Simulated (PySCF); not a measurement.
C4H11NO: geometry relaxation

The run: geometry relaxation of C4H11NO. Method and program: PBE0-D3(BJ)/def2-SVP geometry optimisation, gas phase (PySCF 2.14.0).

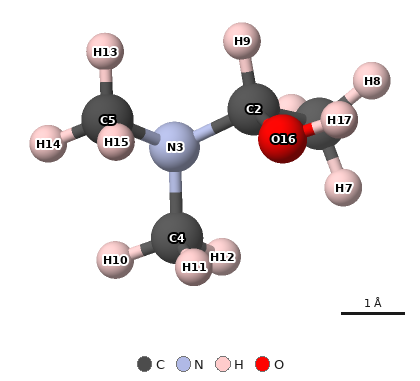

Figure 1. The starting structure (ball-and-stick view, seen at a tilt; atoms are numbered from 1 in the order of the input). Bond lengths as drawn: C–C 1.53 Å, C–H 1.09 to 1.10 Å, C–N 1.44 to 1.45 Å, C–O 1.43 Å and H–O 0.96 Å.

### Input file
```
{"job": {"xc": "PBE0", "basis": "def2-SVP", "d3": "d3bj", "grid": 1, "kind": "geom"}, "charge": 0, "multiplicity": 1}
C      1.923362    -0.426269    -0.428874
C      0.866049     0.594696    -0.003695
N     -0.469446     0.110142    -0.236705
C     -0.824306    -1.052312     0.559880
C     -1.466173     1.156862    -0.094436
H      1.653822    -0.843122    -1.394490
H      1.997101    -1.227341     0.302281
H      2.894334     0.058819    -0.511686
H      0.981338     1.495053    -0.633223
H     -1.828858    -1.363846     0.278054
H     -0.805458    -0.843066     1.636589
H     -0.138982    -1.867470     0.341941
H     -1.200452     1.990943    -0.741935
H     -2.431037     0.763433    -0.411672
H     -1.550673     1.521138     0.937036
O      1.034643     0.968351     1.362712
H      1.966094     1.147320     1.519251
```

The first line tells a small driver script what to run in PySCF; the rest is the geometry in Å.

Machine: 1 CPU thread, shared host.

Command:
```bash
OMP_NUM_THREADS=1 python <driver script> task.json out
```

### Output
```
step   0  E = -288.46738463  max force = 0.010879
step   1  E = -288.46903151  max force = 0.003525
step   2  E = -288.46918732  max force = 0.001086
step   3  E = -288.46922369  max force = 0.000229
step   4  E = -288.46922779  max force = 0.000205
optimisation converged
```

### Trajectory as extended XYZ (Å, eV, eV/Å), 5 frames, from step=0 to step=4
```
17
Properties=species:S:1:pos:R:3:forces:R:3 step=0 energy=-7849.59736
C     1.9234   -0.4263   -0.4289   -0.4923   0.5594   0.2628
C     0.8660    0.5947   -0.0037    0.0492  -0.3380  -0.0019
N    -0.4694    0.1101   -0.2367    0.1247   0.2688   0.4250
C    -0.8243   -1.0523    0.5599    0.1923   0.5388  -0.3749
C    -1.4662    1.1569   -0.0944    0.4863  -0.4845  -0.0619
H     1.6538   -0.8431   -1.3945   -0.0414  -0.1714  -0.4289
H     1.9971   -1.2273    0.3023    0.0522  -0.3431   0.2767
H     2.8943    0.0588   -0.5117    0.4145   0.1213  -0.0193
H     0.9813    1.4950   -0.6332   -0.0473   0.0697  -0.1174
H    -1.8289   -1.3639    0.2781   -0.3403  -0.2068  -0.0610
H    -0.8055   -0.8431    1.6366   -0.0096  -0.0211   0.3437
H    -0.1390   -1.8675    0.3419    0.1976  -0.3926  -0.0029
H    -1.2005    1.9909   -0.7419    0.0224   0.3622  -0.2134
H    -2.4310    0.7634   -0.4117   -0.3961  -0.0435  -0.1085
H    -1.5507    1.5211    0.9370   -0.0886   0.1799   0.3114
O     1.0346    0.9684    1.3627   -0.1700  -0.1175  -0.2094
H     1.9661    1.1473    1.5192    0.0464   0.0184  -0.0200
17
Properties=species:S:1:pos:R:3:forces:R:3 step=1 energy=-7849.64217
C     1.8875   -0.4734   -0.4804    0.0149  -0.0487  -0.0562
C     0.8537    0.5722   -0.1056   -0.0165   0.1813   0.0297
N    -0.4940    0.0976   -0.1552    0.1174  -0.0047  -0.0096
C    -0.8010   -1.0424    0.6744   -0.0600  -0.0926   0.0033
C    -1.4693    1.1498   -0.0045   -0.1077   0.0389  -0.0355
H     1.6488   -0.9126   -1.4606    0.0183  -0.0115   0.0299
H     1.9427   -1.2754    0.2710   -0.0077   0.0266  -0.0142
H     2.8862   -0.0104   -0.5476   -0.0557  -0.0182  -0.0027
H     0.9066    1.3917   -0.8548    0.0091  -0.0421   0.0294
H    -1.8223   -1.3847    0.4391    0.0377  -0.0051   0.0455
H    -0.7525   -0.8281    1.7624    0.0056   0.0070  -0.0340
H    -0.1238   -1.8827    0.4605   -0.0131   0.0393  -0.0003
H    -1.2179    1.9958   -0.6642    0.0066  -0.0363   0.0121
H    -2.4635    0.7767   -0.3030    0.0176   0.0256   0.0192
H    -1.5460    1.5407    1.0320    0.0282  -0.0161  -0.0458
O     1.1203    1.1067    1.1838    0.0335  -0.0374   0.0593
H     2.0480    1.3604    1.2325   -0.0282  -0.0060  -0.0300
17
Properties=species:S:1:pos:R:3:forces:R:3 step=2 energy=-7849.64641
C     1.8877   -0.4599   -0.4907    0.0523  -0.0526   0.0078
C     0.8647    0.5752   -0.0520    0.0068  -0.0394  -0.0299
N    -0.4825    0.1130   -0.1623   -0.0495  -0.0168  -0.0198
C    -0.8156   -1.0450    0.6348    0.0007  -0.0412   0.0511
C    -1.4606    1.1662   -0.0304   -0.0302   0.0558   0.0253
H     1.6317   -0.8694   -1.4792   -0.0023   0.0316   0.0230
H     1.9495   -1.2855    0.2350   -0.0020   0.0297  -0.0348
H     2.8880   -0.0019   -0.5585   -0.0282  -0.0136   0.0105
H     0.9399    1.4458   -0.7354   -0.0021   0.0083   0.0094
H    -1.8331   -1.3824    0.3805    0.0257   0.0206  -0.0089
H    -0.7825   -0.8510    1.7271   -0.0033  -0.0082  -0.0361
H    -0.1339   -1.8808    0.4176   -0.0193   0.0324   0.0002
H    -1.2043    2.0025   -0.7012   -0.0047  -0.0340   0.0202
H    -2.4553    0.7935   -0.3257    0.0356   0.0009   0.0036
H    -1.5389    1.5716    1.0005    0.0062  -0.0126  -0.0323
O     1.1190    0.9954    1.2804    0.0122   0.0374   0.0022
H     2.0326    1.2929    1.3384    0.0020   0.0017   0.0086
17
Properties=species:S:1:pos:R:3:forces:R:3 step=3 energy=-7849.64740
C     1.8815   -0.4710   -0.5000   -0.0024   0.0097   0.0093
C     0.8636    0.5708   -0.0645    0.0036  -0.0118  -0.0034
N    -0.4868    0.1118   -0.1557   -0.0012   0.0037   0.0032
C    -0.8164   -1.0415    0.6502    0.0028   0.0094  -0.0064
C    -1.4593    1.1704   -0.0166    0.0070  -0.0108  -0.0010
H     1.6245   -0.8742   -1.4898   -0.0029   0.0037  -0.0042
H     1.9370   -1.2975    0.2228   -0.0005  -0.0067  -0.0011
H     2.8830   -0.0177   -0.5638    0.0033  -0.0025   0.0005
H     0.9343    1.4327   -0.7593   -0.0017   0.0035  -0.0021
H    -1.8348   -1.3768    0.4005   -0.0035  -0.0006  -0.0003
H    -0.7780   -0.8425    1.7400    0.0005  -0.0003   0.0052
H    -0.1374   -1.8776    0.4319    0.0008  -0.0032   0.0001
H    -1.2036    2.0030   -0.6900   -0.0002   0.0019  -0.0024
H    -2.4558    0.8002   -0.3050   -0.0031   0.0010   0.0013
H    -1.5272    1.5758    1.0133    0.0019   0.0042   0.0050
O     1.1324    1.0120    1.2593   -0.0079  -0.0023  -0.0038
H     2.0487    1.3027    1.3062    0.0034   0.0011   0.0000
17
Properties=species:S:1:pos:R:3:forces:R:3 step=4 energy=-7849.64751
C     1.8721   -0.4825   -0.5163   -0.0017   0.0086   0.0067
C     0.8654    0.5648   -0.0692   -0.0042   0.0024   0.0011
N    -0.4894    0.1164   -0.1496    0.0105  -0.0005  -0.0002
C    -0.8217   -1.0347    0.6582    0.0003   0.0062  -0.0067
C    -1.4524    1.1821   -0.0025    0.0021  -0.0096  -0.0064
H     1.6085   -0.8744   -1.5089   -0.0033   0.0002  -0.0045
H     1.9229   -1.3158    0.1988   -0.0013  -0.0077   0.0014
H     2.8774   -0.0375   -0.5790    0.0049  -0.0015  -0.0024
H     0.9362    1.4282   -0.7623   -0.0006   0.0000  -0.0006
H    -1.8421   -1.3658    0.4111   -0.0053  -0.0015   0.0021
H    -0.7797   -0.8352    1.7478    0.0015   0.0011   0.0052
H    -0.1469   -1.8737    0.4390    0.0014  -0.0050  -0.0003
H    -1.1970    2.0119   -0.6794    0.0006   0.0048  -0.0029
H    -2.4540    0.8186   -0.2816   -0.0054   0.0027   0.0028
H    -1.5083    1.5894    1.0274    0.0030   0.0024   0.0065
O     1.1484    1.0007    1.2533   -0.0022  -0.0018  -0.0010
H     2.0663    1.2878    1.2927   -0.0002  -0.0009  -0.0009
```

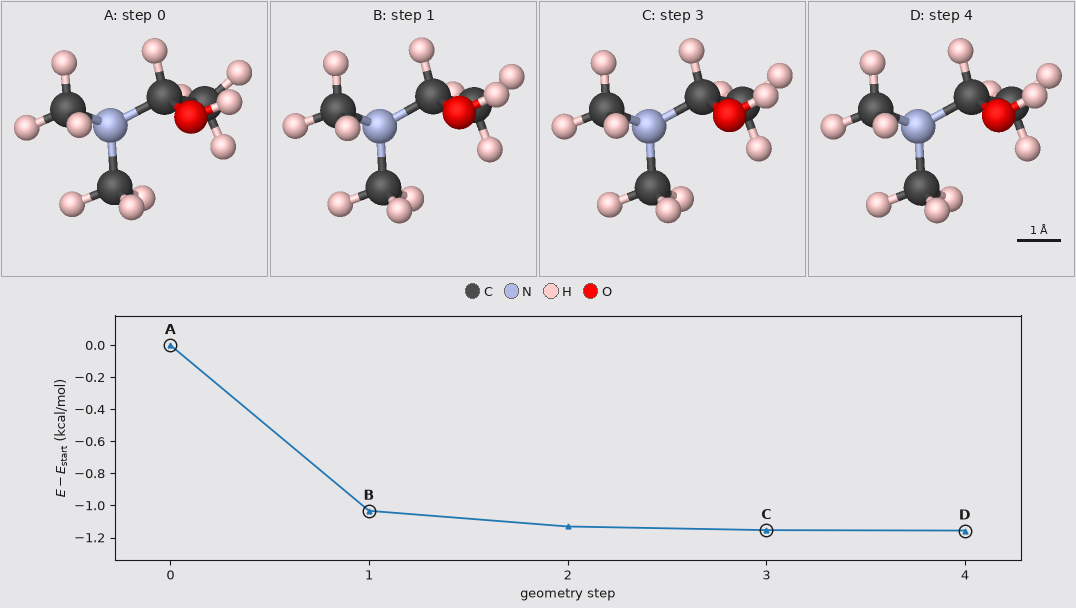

Figure 2. Frames of the relaxation (ball-and-stick view, seen at a tilt) above the curves, on which the letters mark them (steps are counted from 0).

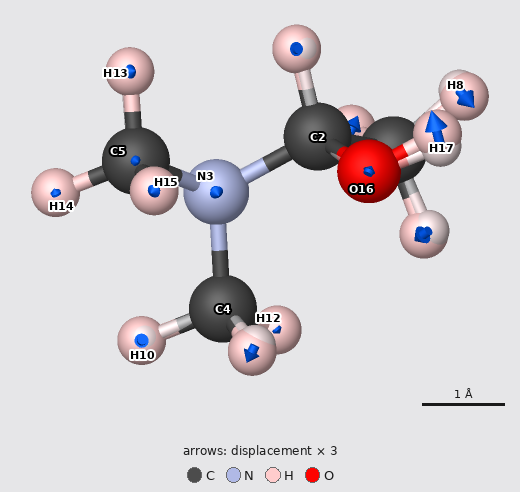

Figure 3. Start (faint) and end (solid) with the displacements as blue arrows, magnified 3 times (ball-and-stick view, seen at a tilt). The two geometries are laid on each other by the best rigid fit. The energy falls by 1.16 kcal/mol in 4 geometry steps. The largest force component goes from 0.56 to 0.011 eV/Å. H17 moves most after the best rigid fit: 0.16 Å. Largest moves by element: H 0.16 Å, N 0.05 Å, O 0.04 Å, C 0.03 Å. Distances before and after: C1–H6 1.086 → 1.099 Å, C2–N3 1.440 → 1.429 Å, C1–C2 1.530 → 1.520 Å, N3–C4 1.453 → 1.445 Å. (Atoms are counted from 1 in the order of the input.)

### Results in brief

- outcome: converged
- total energy: −288.469228 hartree
- dipole moment: 1.23 D
- point group: C1
- wall time: 41 s
- peak memory: 0.63 GiB

Hardware: one thread of Arm Neoverse V1. The machine was shared with other jobs.
